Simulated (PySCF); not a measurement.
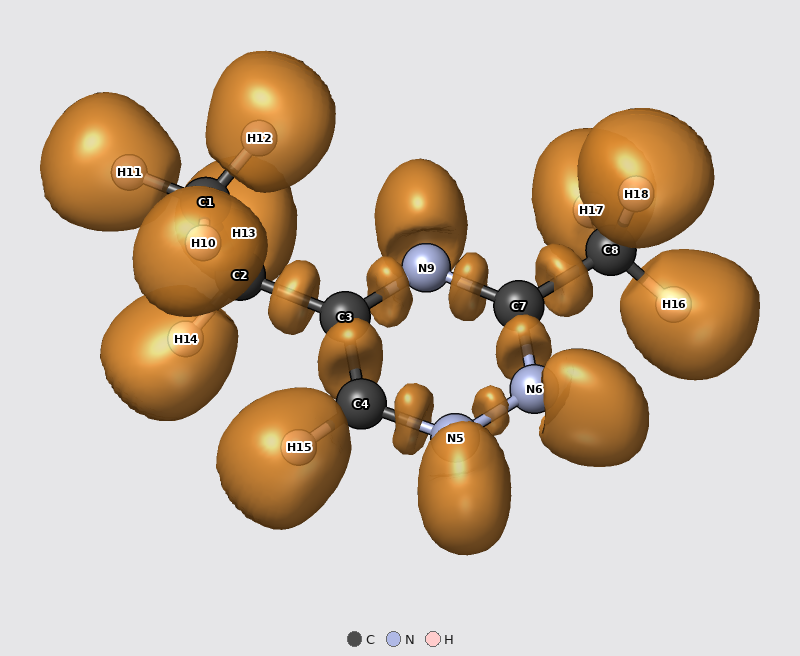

The picture shows: C6H9N3. Isosurface of the electron localisation function at 0.8 (orange), seen at a tilt. Only the valence region is drawn (cores and ρ < 0.01 e/Å³ removed).

Geometry: GFN2-xTB.

Theory: PBE0/def2-SVPD, SCF density, gas phase in PySCF.

```xyz
18

C    -2.4916    0.4202    0.7555
C    -1.8357    0.0857   -0.5868
C    -0.4333   -0.3806   -0.3657
C    -0.1125   -1.7139   -0.0679
N     1.1367   -2.0823    0.1262
N     2.0882   -1.1948    0.0590
C     1.7806    0.0668   -0.1990
C     2.8866    1.0623   -0.2380
N     0.5413    0.5104   -0.4254
H    -2.5092   -0.4534    1.4041
H    -3.5129    0.7569    0.5967
H    -1.9374    1.2115    1.2547
H    -1.8125    0.9792   -1.2115
H    -2.4056   -0.6964   -1.0923
H    -0.8589   -2.4917    0.0016
H     3.8025    0.5862   -0.5751
H     2.6140    1.8892   -0.8872
H     3.0509    1.4511    0.7663
```

> Describe the localisation domains.

At this value the surface marks out four regions between bonded C–C atoms (shared pairs), four regions between bonded C–N atoms (shared pairs), one region between bonded N–N atoms (shared pairs), nine regions around hydrogen nuclei and three lobes on N, pointing away from the bonds (lone pairs).

Values along some short contacts:
N–N (1.30 Å): the ELF peaks at about 0.90 between the atoms, as expected for a covalent bond. C–N (1.32 Å): the ELF peaks at about 0.95 between the atoms, as expected for a covalent bond.

Time and hardware: the TDDFT PBE0/def2-SVPD run behind this (18 atoms in its input) took 58 s (wall time) on one thread of Arm Neoverse V2, with a peak memory of 0.99 GiB. The host was shared with other jobs.
